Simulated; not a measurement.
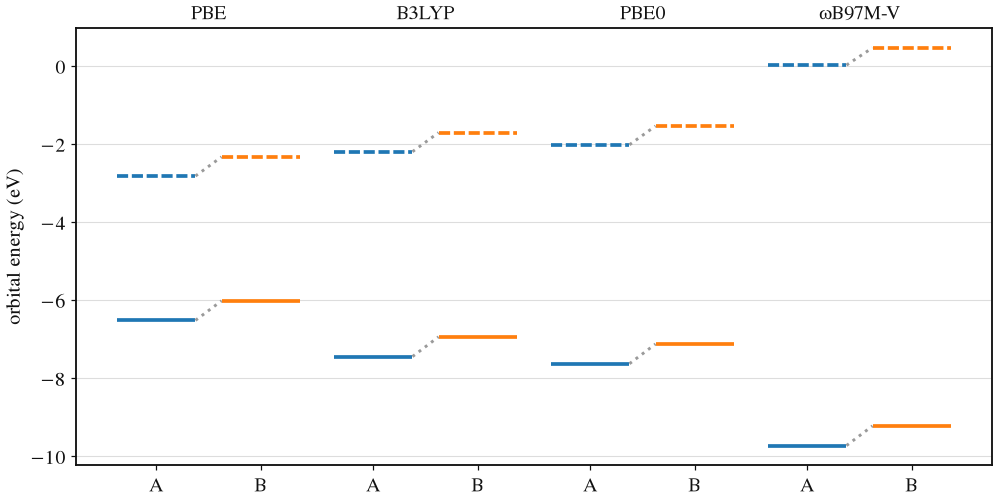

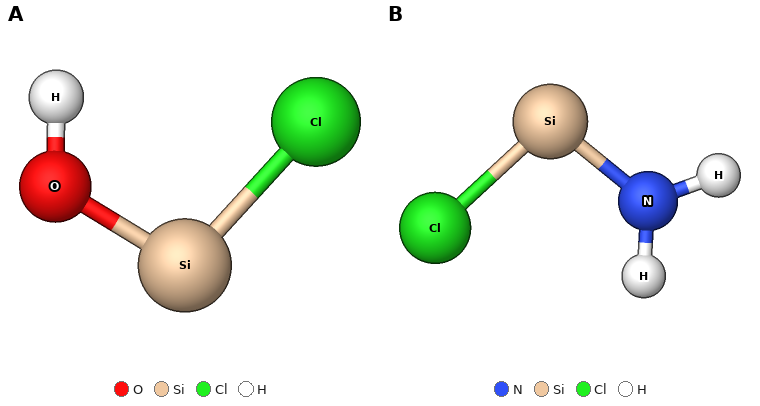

One change: A, SiHOCl (SMILES O[Si]Cl), becomes B, SiNH₂Cl (SMILES N[Si]Cl). OH on Si is replaced by NH₂. HOMO (solid) and LUMO (dashed) computed in def2-TZVPP at PBE0-D4/def2-TZVP geometries, both minima by their frequencies, gas phase. Empty levels above zero depend strongly on the basis.

Q: What does the change do to HOMO and LUMO?

A: PBE: the HOMO rises by 0.50 eV, the LUMO rises by 0.49 eV, and the separation goes from 3.70 to 3.69 eV. B3LYP: the HOMO rises by 0.51 eV, the LUMO rises by 0.49 eV, and the separation goes from 5.25 to 5.23 eV. PBE0: the HOMO rises by 0.50 eV, the LUMO rises by 0.48 eV, and the separation goes from 5.61 to 5.59 eV. ωB97M-V: the HOMO rises by 0.50 eV, the LUMO rises by 0.44 eV, and the separation goes from 9.75 to 9.69 eV.

Q: Do the functionals agree on the effect?

A: They agree on the direction for both levels; the HOMO shift lies between 0.50 and 0.51 eV and the LUMO shift between 0.44 and 0.49 eV, while the separations themselves differ by up to 6.1 eV between functionals.
